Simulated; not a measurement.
AlH₃ClF: several calculations on one system

### Relaxation

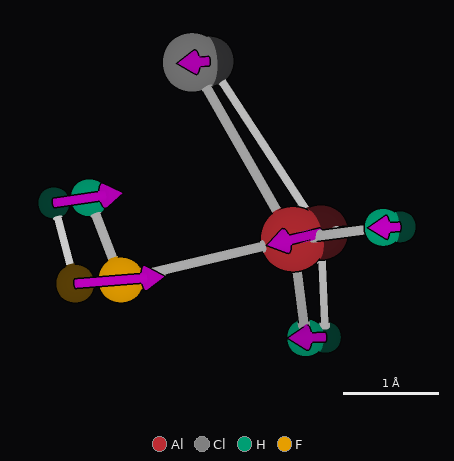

A relaxation of AlH3ClF. The starting structure is drawn faded, the final one solid; purple arrows show the displacements, 2 times their true length. The two geometries are superimposed by the best rigid fit.

Style: ball-and-stick. Shown at a tilt.

The run was meant to prepare an end point of a later path (reaction) calculation, from a guessed geometry; whether the relaxed structure still is that end point isn't judged here.

All numbers below come from RKS B3LYP/def2-SVP.

The input:
```yaml
crystal:
  periodic: [false, false, false]
  atoms:
    - { symbol: Al, position_ang: [-0.008674, 0.254504, -0.017731] }
    - { symbol: Cl, position_ang: [-0.009184, 0.432652, 2.179786] }
    - { symbol: H, position_ang: [1.406052, 0.313843, -0.704984] }
    - { symbol: H, position_ang: [-1.421962, 0.270134, -0.710253] }
    - { symbol: F, position_ang: [0.080892, -2.469129, 0.906192] }
    - { symbol: H, position_ang: [0.098177, -2.098204, 1.75779] }
basis:
  gaussian: { orbitals: def2-SVP }
hamiltonian:
  xc: b3lyp
relax:
  f_tol: 0.03
  max_steps: 50
```

Launched with:
```bash
dft run input.yaml --threads 1 --pin off --max-ram 2048MiB --backend cpu --events-out ev --progress --plain --runs-dir out
```

> What did the optimiser do to the structure, and how much energy did it gain?

F5 moves most after the best rigid fit: 0.52 Å. By element the largest moves are F 0.52 Å, H 0.41 Å, Al 0.33 Å, Cl 0.19 Å. Some distances before and after: Al1–F5 2.877 → 2.029 Å, Al1–H6 2.949 → 2.250 Å, F5–H6 0.929 → 0.970 Å. New bonds form, among them: Al1–F5 (2.88 → 2.03 Å). The energy falls by 0.410 eV in 7 geometry steps. Largest force component: 0.84 eV/Å at the start, 0.023 eV/Å at the end.

Limits of the set-up: the start holds two separate molecules, 2.6 Å apart at their closest, whose relative position is a soft coordinate and is computed without a dispersion correction.

### Relaxation

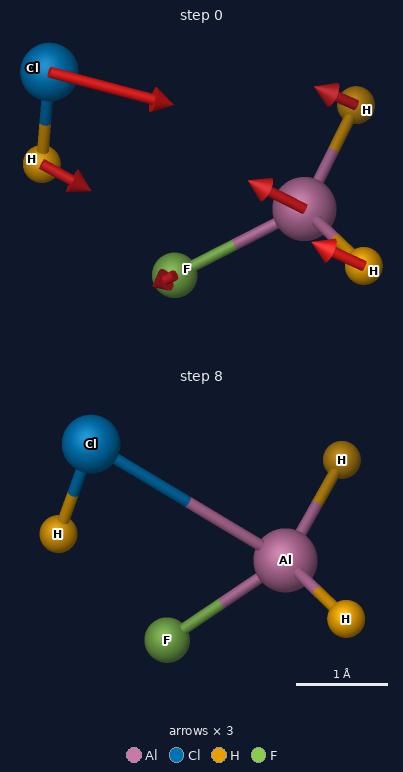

The structure of AlH3ClF before (top) and after (bottom) a relaxation, at one scale. The red arrows give the displacements, magnified 3 times.

A ball-and-stick model, seen from a free direction.

The run was meant to prepare an end point of a later path (reaction) calculation, from a guessed geometry; whether the relaxed structure still is that end point isn't judged here.

All numbers below come from an electronic-structure code, RKS B3LYP/def2-SVP. Settings: no spin polarisation; force threshold 0.03 eV/Å; at most 50 steps.

Q: Describe what moved and what it gained.

A: The energy falls by 12.5 kJ/mol in 8 geometry steps. The largest force component goes from 0.96 to 0.01 eV/Å. The Cl atom moves most after the best rigid fit: 0.49 Å. By element the largest moves are Cl 0.49 Å, Al 0.25 Å, H 0.22 Å, F 0.11 Å. Near-neighbour distances that change, for instance: Al–Cl 3.424 → 2.709 Å, Cl–H 1.337 → 1.311 Å, Al–F 1.689 → 1.707 Å. New bonds form, among them: Al–Cl (3.42 → 2.71 Å). Cost: 32 s on 1 thread of Arm Neoverse N1, with other jobs on the host, peak memory 0.13 GiB.

### Path

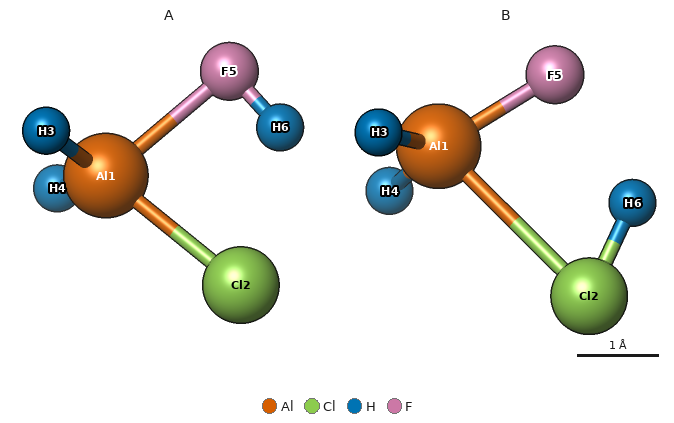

The two relaxed end points of a path for AlH3ClF. The picture is a ball-and-stick view, seen at a tilt.

The calculation used RKS B3LYP/def2-SVP.

Set-up: 7 movable images; climbing image; force threshold 0.03 eV/Å; iteration limit 60.

Start:
```xyz
6

Al    0.0086   -0.0645    0.0773
Cl    0.0053    0.2603    2.2614
H     1.4071    0.1494   -0.6127
H    -1.4023    0.0713   -0.6065
F     0.0581   -2.0007    0.6829
H     0.0686   -1.7120    1.6085
```

End:
```xyz
6

Al    0.0168   -0.3757   -0.2287
Cl    0.0169   -0.0323    2.4584
H     1.4071    0.2376   -0.6452
H    -1.4086    0.1607   -0.6325
F     0.0633   -1.9868    0.3320
H     0.0500   -1.2998    2.1269
```

### What barrier does the band find between them, and by what path?

Forward barrier 0.176 eV, backward barrier 0.120 eV, with image 3 at the top; the reaction energy is +0.056 eV. A hydrogen atom shifts from one atom to another. Breaking: F5–H6 (0.97 → 1.25 at the top → 1.92 Å). Forming: Cl2–H6 (2.08 → 1.50 at the top → 1.31 Å). The band converged in 7 iterations, with a climbing image at the top.

Energies of the converged images:

```tsv
image	path (Å)	E (eV)
0	0.00	0.000
1	0.18	0.028
2	0.36	0.115
3	0.54	0.176
4	0.66	0.152
5	0.77	0.110
6	0.89	0.077
7	1.01	0.061
8	1.12	0.056
```

The geometry at the top of the path:

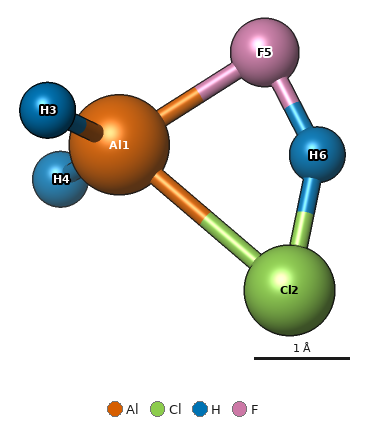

Cost: 2.8 min on 1 thread of Arm Neoverse N1, on a shared host, peak memory 0.12 GiB.
